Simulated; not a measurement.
C2H7ClOSi: several calculations on one system

### Relaxation

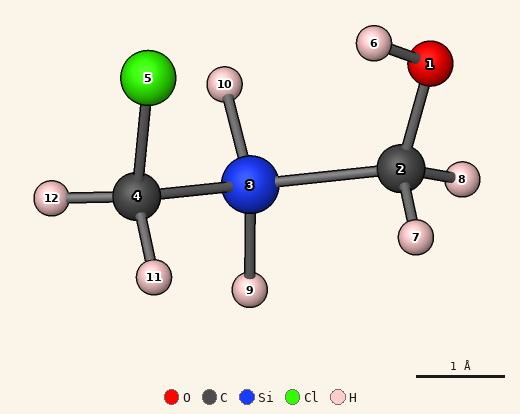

Starting structure of C$_{2}$H$_{7}$ClOSi. A ball-and-stick model, seen from a free direction.

The run was meant to prepare an end point of a later path (hydrogen shift) calculation, from a guessed geometry; whether the relaxed structure still is that end point isn't judged here.

Theory: RKS r2SCAN-D4/6-31G*.

Input
```yaml
crystal:
  periodic: [false, false, false]
  atoms:
    - { symbol: O, position_ang: [-0.9613, 1.2305, 1.5216] }
    - { symbol: C, position_ang: [-0.4216, -0.0267, 1.3889] }
    - { symbol: Si, position_ang: [0.84, -0.2907, 0.0398] }
    - { symbol: C, position_ang: [0.185, -0.3153, -1.6314] }
    - { symbol: Cl, position_ang: [-0.8265, 1.1541, -1.9128] }
    - { symbol: H, position_ang: [-1.3945, 1.5317, 0.6448] }
    - { symbol: H, position_ang: [-1.2077, -0.7391, 1.2599] }
    - { symbol: H, position_ang: [0.0787, -0.2269, 2.3528] }
    - { symbol: H, position_ang: [1.5543, -1.5786, 0.336] }
    - { symbol: H, position_ang: [1.9293, 0.7565, 0.1559] }
    - { symbol: H, position_ang: [-0.5843, -1.17, -1.7224] }
    - { symbol: H, position_ang: [0.8855, -0.3805, -2.399] }
basis:
  gaussian: { orbitals: "6-31G*" }
hamiltonian:
  xc: r2scan
  dispersion: d4
relax:
  f_tol: 0.02
  max_steps: 50
output:
  orbitals: {}
```

Launched with:
```bash
dft run input.yaml --threads 2 --pin off --max-ram 3072MiB --backend cpu --events-out ev --progress --plain --runs-dir out
```

**What does the optimiser find from here?**

The atom that moves furthest after the best rigid fit is Cl5 (0.14 Å). Largest moves by element: Cl 0.14 Å, O 0.12 Å, H 0.12 Å, Si 0.10 Å, C 0.05 Å. Some distances before and after: Si3–C4 1.795 → 1.903 Å, C4–H11 1.154 → 1.095 Å, O1–C2 1.375 → 1.429 Å, C4–H12 1.041 → 1.094 Å. Bond angles that change, for instance: H9–Si3–H10 103.6° → 109.9°, C2–Si3–C4 115.4° → 110.1°, O1–C2–Si3 117.7° → 112.9°. The energy falls by 45.5 kJ/mol in 6 geometry steps. The largest force component goes from 3.5 to 0.0098 eV/Å. Cost: 19 s on 2 threads of AMD EPYC 9R14 (Zen 4), on a shared host, peak memory 0.19 GiB.

Final geometry:

```xyz
12

O    -0.8982    1.3226    1.4686
C    -0.4361   -0.0283    1.4232
Si    0.9111   -0.3057    0.1089
C     0.1345   -0.3275   -1.6278
Cl   -0.9535    1.1117   -1.8753
H    -1.2908    1.5165    0.6015
H    -1.2687   -0.7451    1.2923
H    -0.0153   -0.2343    2.4158
H     1.5739   -1.6367    0.2723
H     1.9287    0.7758    0.1677
H    -0.4899   -1.2132   -1.7863
H     0.8812   -0.2908   -2.4270
```

The end point in the same view:

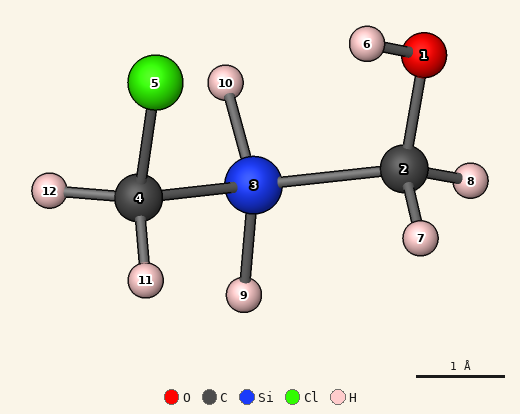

### Relaxation

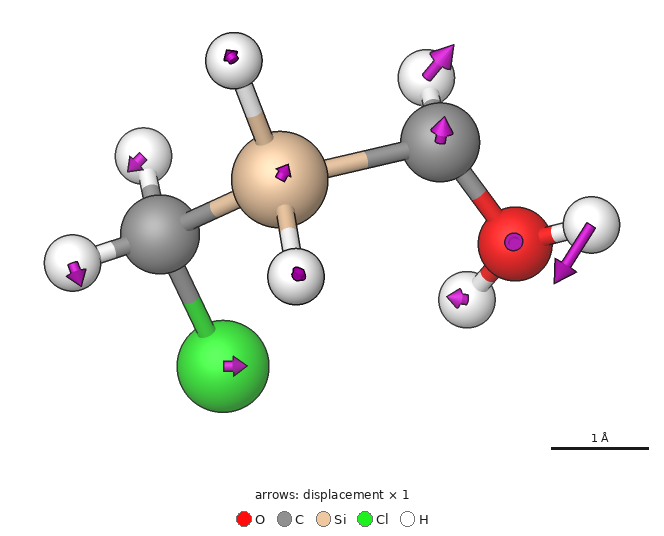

This is a relaxation of C₂H₇ClOSi. The starting structure is drawn; purple arrows show the displacements, at their true length. The two geometries are superimposed by the best rigid fit.

The picture is a ball-and-stick view, seen from a free direction.

The run was meant to prepare an end point of a later path (hydrogen shift) calculation, from a guessed geometry; whether the relaxed structure still is that end point isn't judged here.

Theory: RKS r2SCAN-D4/6-31G* in the program.

The input:
```yaml
crystal:
  periodic: [false, false, false]
  atoms:
    - { symbol: O, position_ang: [-0.9613, 1.2305, 1.5216] }
    - { symbol: C, position_ang: [-0.4216, -0.0267, 1.3889] }
    - { symbol: Si, position_ang: [0.84, -0.2907, 0.0398] }
    - { symbol: C, position_ang: [0.185, -0.3153, -1.6314] }
    - { symbol: Cl, position_ang: [-0.8265, 1.1541, -1.9128] }
    - { symbol: H, position_ang: [-1.3945, 1.5317, 0.6448] }
    - { symbol: H, position_ang: [-1.2077, -0.7391, 1.2599] }
    - { symbol: H, position_ang: [-0.70042, 1.3886, 2.46343] }
    - { symbol: H, position_ang: [1.5543, -1.5786, 0.336] }
    - { symbol: H, position_ang: [1.9293, 0.7565, 0.1559] }
    - { symbol: H, position_ang: [-0.5843, -1.17, -1.7224] }
    - { symbol: H, position_ang: [0.8855, -0.3805, -2.399] }
basis:
  gaussian: { orbitals: "6-31G*" }
hamiltonian:
  xc: r2scan
  dispersion: d4
relax:
  f_tol: 0.02
  max_steps: 50
output:
  orbitals: {}
```

Run as
```bash
dft run input.yaml --threads 2 --pin off --max-ram 3072MiB --backend cpu --events-out ev --progress --plain --runs-dir out
```

> Describe the change and its energy.

The atom that moves furthest after the best rigid fit is H8 (0.74 Å). By element the largest moves are H 0.74 Å, C 0.30 Å, Cl 0.26 Å, O 0.21 Å, Si 0.19 Å. Among the contacts that change: O1–C2 1.375 → 1.624 Å, Si3–C4 1.795 → 1.934 Å, C4–H11 1.154 → 1.094 Å, C4–H12 1.041 → 1.096 Å. Among the angles between lasting bonds that change: H6–O1–H8 151.6° → 107.9°, Si3–C2–H7 108.4° → 121.9°, C4–Si3–H10 110.1° → 100.9°. The energy falls by 1.827 eV in 8 accepted moves (10 points after the start). The largest force component goes from 4.3 to 0.01 eV/Å. The line search rejected the trial steps at points 5, 7 of the run, counted from 0.

### Path

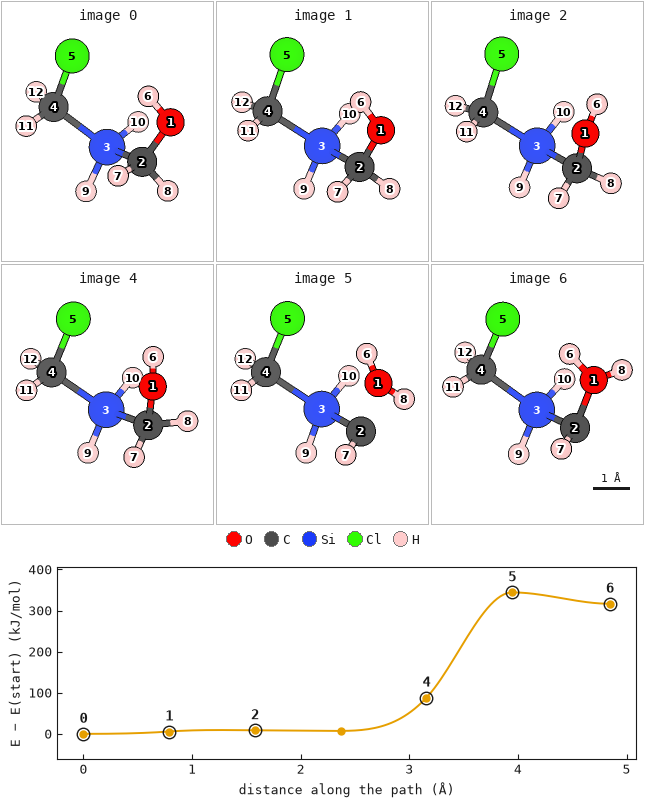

NEB run on C2H7ClOSi. Images are numbered from 0 (start) to 6 (end). A ball-and-stick model, seen from a free direction.

Theory: RKS r2SCAN-D4/6-31G*. Settings: 5 movable images; climbing image; force threshold 0.03 eV/Å; iteration limit 60; starting path through a guess of the saddle point.

> Describe the mechanism and the energy profile.

The highest point, image 5, lies 344.2 kJ/mol above the start and 27.6 kJ/mol above the end; the end is at +316.6 kJ/mol relative to the start. The path has more than one stage, and so few images may leave a stage unresolved. Breaking: C2–H8 (1.10 → 1.56 at the top → 2.09 Å). Forming: O1–H8 (2.03 → 1.03 at the top → 0.97 Å). The band converged in 20 iterations. The largest component of the band force went from 6.1 to 0.024 eV/Å. The climbing image converged on the top of the path. Its vibrational analysis gives one imaginary mode (955i cm⁻¹), as a transition state must have.
